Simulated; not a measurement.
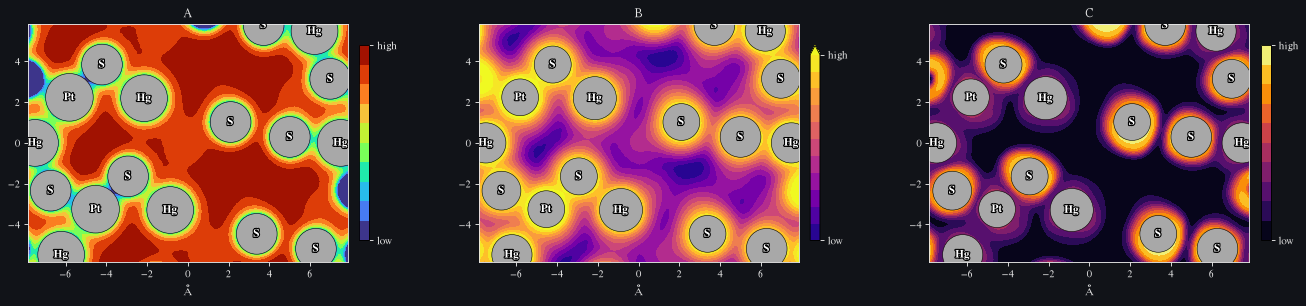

Hg₂PtS₄: 3 fields on the (010) plane of the conventional cell, with unlabelled colour scales. Grey discs cover the atomic cores.

Space group Cm; a cell that goes back to a database of computed crystals (as listed there, or changed since), not necessarily the ambient phase; started from the Zr2FeS4-8 prototype, which need not be the ambient phase.

The calculation used DFT, PBEsol, plane waves, PAW.

```yaml
crystal:
  lattice:
    - [-10.37757, 0.00000, -10.81817]
    - [0.00000, -3.71582, 0.00000]
    - [-3.07040, 0.00000, 4.72222]
  atoms:
    - { symbol: Hg, position: [0.55400, 0.00000, 0.60223] }
    - { symbol: Hg, position: [0.05400, 0.50000, 0.60223] }
    - { symbol: Hg, position: [0.94498, 0.00000, 0.00198] }
    - { symbol: Hg, position: [0.44498, 0.50000, 0.00198] }
    - { symbol: Pt, position: [0.70129, 0.00000, 0.00968] }
    - { symbol: Pt, position: [0.20129, 0.50000, 0.00968] }
    - { symbol: S, position: [0.89210, 0.50000, 0.65560] }
    - { symbol: S, position: [0.39210, 0.00000, 0.65560] }
    - { symbol: S, position: [0.83299, 0.00000, 0.30284] }
    - { symbol: S, position: [0.33299, 0.50000, 0.30284] }
    - { symbol: S, position: [0.56878, 0.00000, 0.17523] }
    - { symbol: S, position: [0.06878, 0.50000, 0.17523] }
    - { symbol: S, position: [0.70988, 0.50000, 0.78884] }
    - { symbol: S, position: [0.20988, 0.00000, 0.78884] }
```

**The panels show electron localisation function, electrostatic potential energy of an electron and valence pseudo-density in some order. Assign them.**

Panel A: electrostatic potential energy of an electron (low next to the atoms, rising into the space between them). Panel B: valence pseudo-density. Panel C: electron localisation function. From the grid: Pt–S (2.27 Å): the density is about 0.82 e/Å³ at the midpoint; the ELF peaks at about 0.80 in the valence shell of S, 0.7 Å from its nucleus, and is about 0.40 at the midpoint. Hg–S (2.47 Å): ρ at the midpoint is about 0.55 e/Å³; the ELF peaks at about 0.85 in the valence shell of S, 0.8 Å from its nucleus, and drops to about 0.25 between the two atoms.

Run time: the PBEsol relaxation behind this (7 atoms in its input) took 3 min of wall time on 4 threads of Intel Xeon 6975P-C (Granite Rapids), with a peak memory of 0.83 GiB. The command was `dft run input.yaml --threads 4 --pin off --max-ram 4608MiB --backend cpu --events-out ev --progress --plain --runs-dir out`. The host was shared, and the program was a development build.
